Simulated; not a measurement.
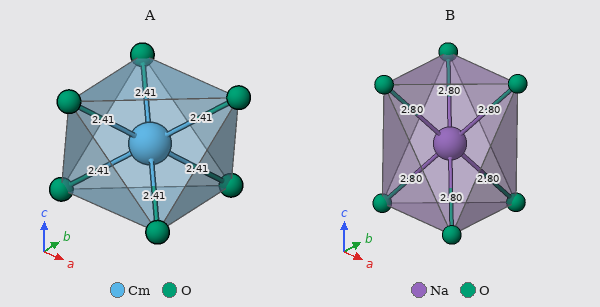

Sites of one shape (octahedron) in NaCmO2, R-3m. The shape measure S (0 to 100) is the computed least-squares distance from an ideal polyhedron; S = 0 means ideal. The structure is the input geometry of an electronic-structure calculation and need not be at equilibrium. It was generated, so it need not be a known form of this composition.

### Rank the polyhedra from the most regular to the most distorted, by the shape measure S.

A (CmO6, S = 0.30, bonds 2.41 Å), B (NaO6, S = 1.97, bonds 2.80 Å).

Run time: the PBE+U single point behind this (4 atoms in its input) needed 20 s (wall time) on 2 threads (processor not recorded). The program was a development build.
